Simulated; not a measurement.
# Structure of SiGe₇

SiGe₇ in the cubic space group P4̄3m; a = 5.639 Å. Cell and atoms were relaxed with PBEsol.

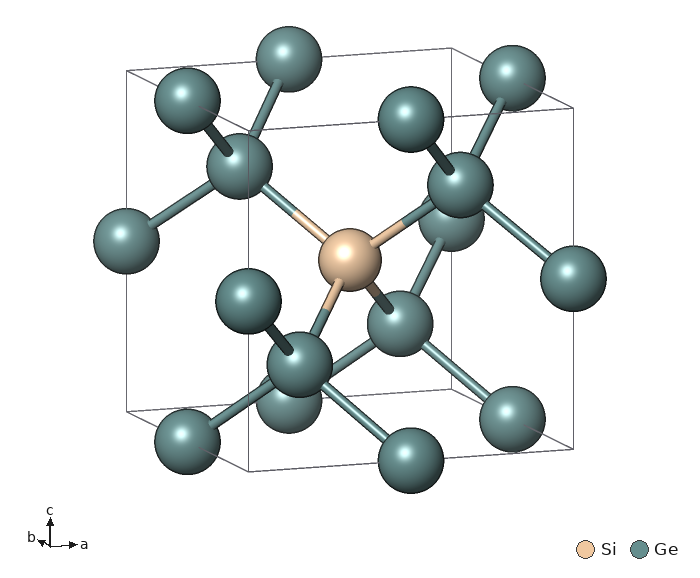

Thin lines mark the conventional cell.

Around each Si lie four Ge, at the corners of a regular tetrahedron, 2.41 Å away. Of the 7 Ge atoms in the cell, 4 have three Ge and one Si neighbours, 2.41–2.45 Å away, at the corners of a tetrahedron. The other 3 have four Ge neighbours, 2.45 Å away, at the corners of a tetrahedron. Taken together, the bonds run through the whole crystal in three dimensions.

With 1 formula unit in a cell of 179.3 Å³ the density is 4.97 g/cm³. This arrangement was built for the calculation; it isn't taken from a measured crystal.

The run (cell relaxation, PBEsol, SiGe7, 8 atoms, k-mesh 6×6×6, cutoff 420 eV) took 4.8 s on 8 threads of Arm Neoverse V2, shared host.
